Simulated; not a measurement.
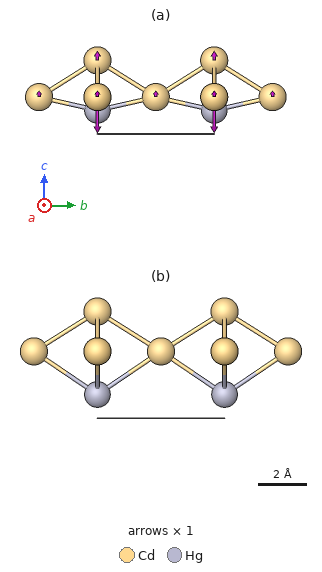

The structure of a free-standing layer of Cd₃Hg (a generated structure, set up in P4mm) (coarse preliminary run) before (top) and after (bottom) a relaxation, at one scale. The purple arrows give the displacements (the part carried along by the change of the cell is left out), at their true length.

The picture is a ball-and-stick view of the cell of the calculation, outlined in the plane, without the vacuum, seen along the a axis.

Level of theory: DFT PBE, scalar-relativistic, plane waves, PAW. (plane-wave cutoff 420 eV; k-point mesh 4 × 4 × 1; occupations gaussian; smearing width 0.1 eV; no spin polarisation; cell and atoms relaxed; force threshold 0.04 eV/Å; at most 70 steps)

### Describe what moved and what it gained.

The run failed before the relaxation converged. The largest move relative to the cell and the layer's centre is that of the Hg atom, 0.98 Å along the normal (−c). By element the largest moves are Hg 0.98 Å, Cd 0.42 Å. In the plane the drawn cell goes a 4.929 → 5.366 Å (+8.9 %), b 4.929 → 5.366 Å (+8.9 %). Some distances before and after: Cd–Hg 2.104 → 3.502 Å, Cd–Hg 2.526 → 3.241 Å, Cd–Cd 2.910 → 3.167 Å. Bond angles that change, for instance: Hg–Cd–Hg 154.5° → 111.8°, Cd–Hg–Cd 154.5° → 111.8°, Cd–Cd–Hg 160.6° → 178.0°. Over 6 geometry steps the energy falls by 1054 meV per atom. The largest force component goes from 15 to 0.14 eV/Å. The program noted that it reset the height of the cell. Cost: 4 min on 1 thread of Intel(R) Xeon(R) Processor @ 2.50GHz (Skylake/Cascade Lake) (shared host), peak memory 0.74 GiB.
